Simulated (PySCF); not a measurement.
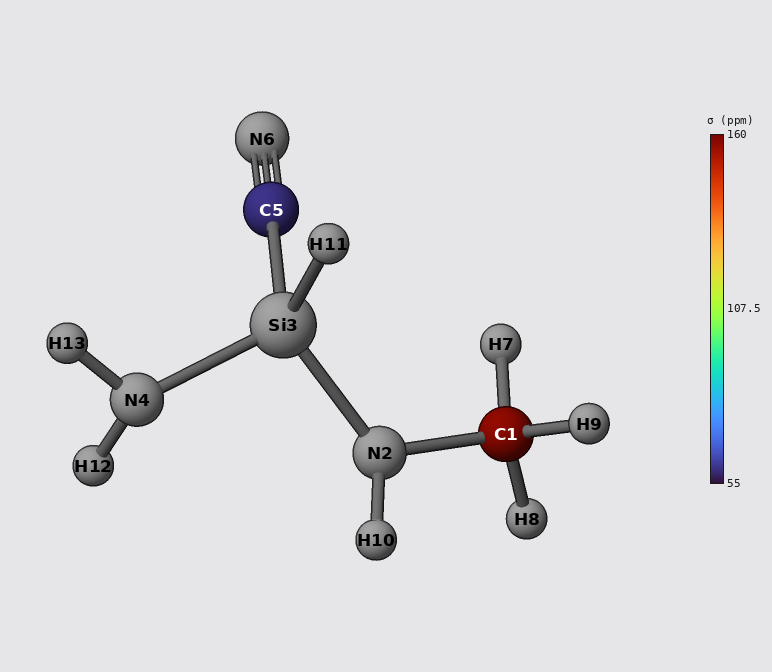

Atoms are coloured by their isotropic NMR shieldings (C only, the others grey). The computed structure is the end point of a GFN2-xTB optimisation. No frequency run is at hand to confirm it as a minimum. Level of theory: GIAO PBE0/pcSseg-1 NMR shielding, non-relativistic, gas phase (PySCF 2.14.0).

List the isotropic NMR shieldings of the C atoms.

```json
{"atom": "C1", "σ (ppm)": "157.2"}
{"atom": "C5", "σ (ppm)": "59.8"}
```

The geometry is semi-empirical. Around Si such bond lengths and angles can be off by a tenth of an ångström or more and by several degrees, and values that hang on the shape move with them.

Cost: the PBE0/pcSseg-1 NMR shielding run behind this (13 atoms in its input) took 14 s of wall time on one thread (processor not recorded).
